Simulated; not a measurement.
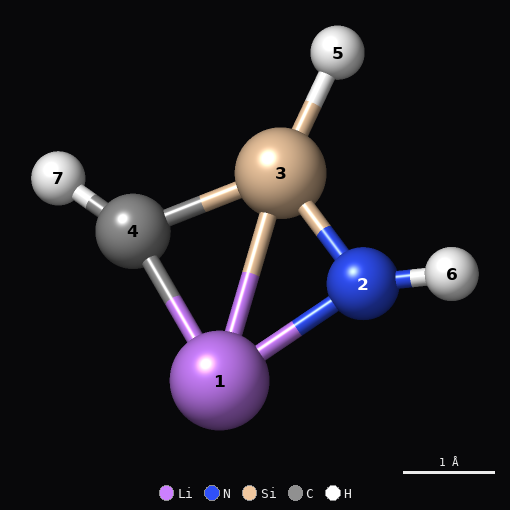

Numbered structure. Charge 0, doublet. The geometry was computed by an optimisation with PBE0-D4/def2-TZVP. No frequency run is at hand to confirm it as a minimum.

List the bonds and their lengths.

```csv
bond,length (Å)
Li1–N2,1.918
Li1–Si3,2.454
Li1–C4,2.055
N2–Si3,1.645
N2–H6,1.009
Si3–C4,1.768
Si3–H5,1.499
C4–H7,1.088
```

The PBE0-D4/def2-TZVP run behind this (7 atoms in its input) took 31 s of wall time on 2 threads of Arm Neoverse V2. The host was shared, and the program was a development build.
